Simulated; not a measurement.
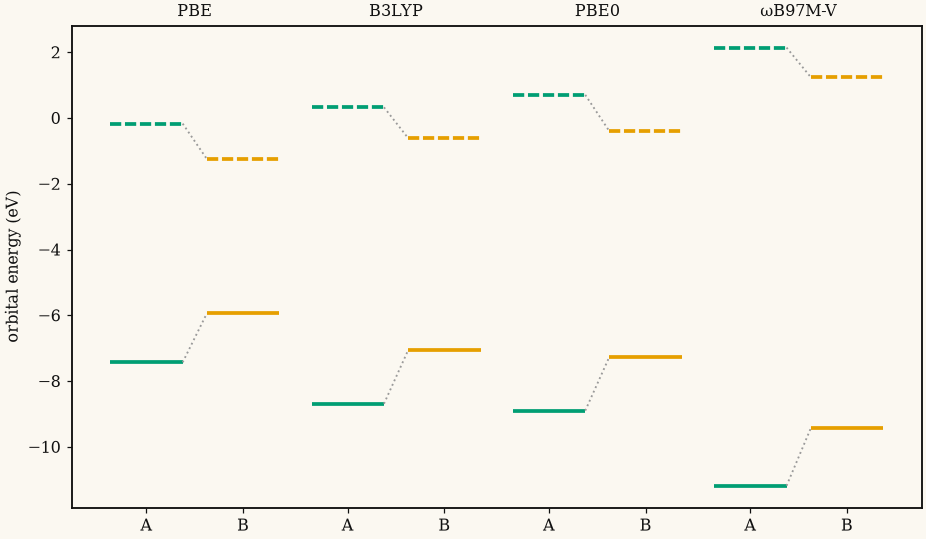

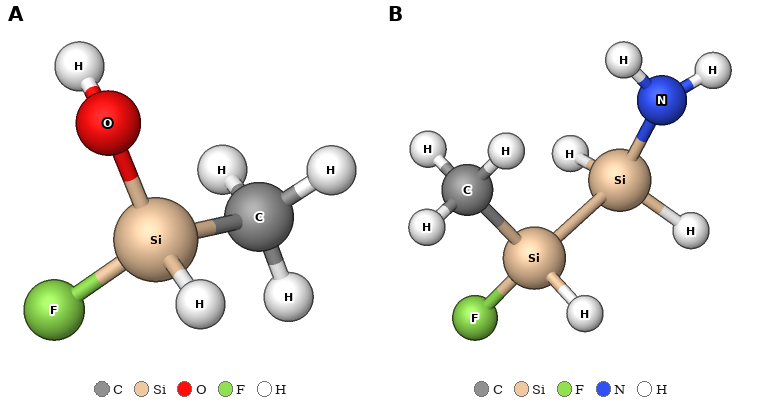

One change: A, CH₅FOSi (SMILES C[Si@@H](O)F), becomes B, CH₈FNSi₂ (SMILES C[Si@@H](F)[SiH2]N). OH on Si is replaced by SiNH₄ (bound through Si). HOMO (solid) and LUMO (dashed) computed in def2-TZVPP at PBE0-D4/def2-TZVP geometries, both minima by their frequencies, gas phase. Empty levels above zero depend strongly on the basis.

What does the change do to HOMO and LUMO?

PBE: the HOMO rises by 1.49 eV, the LUMO falls by 1.07 eV, and the separation goes from 7.26 to 4.70 eV. B3LYP: the HOMO rises by 1.63 eV, the LUMO falls by 0.94 eV, and the separation goes from 9.01 to 6.45 eV. PBE0: the HOMO rises by 1.64 eV, the LUMO falls by 1.11 eV, and the separation goes from 9.60 to 6.85 eV. ωB97M-V: the HOMO rises by 1.74 eV, the LUMO falls by 0.90 eV, and the separation goes from 13.32 to 10.68 eV.

Do the functionals agree on the effect?

They agree on the direction for both levels; the HOMO shift lies between 1.49 and 1.74 eV and the LUMO shift between −1.11 and −0.90 eV, while the separations themselves differ by up to 6.1 eV between functionals.

Known limits of this run: one conformer of each flexible molecule.
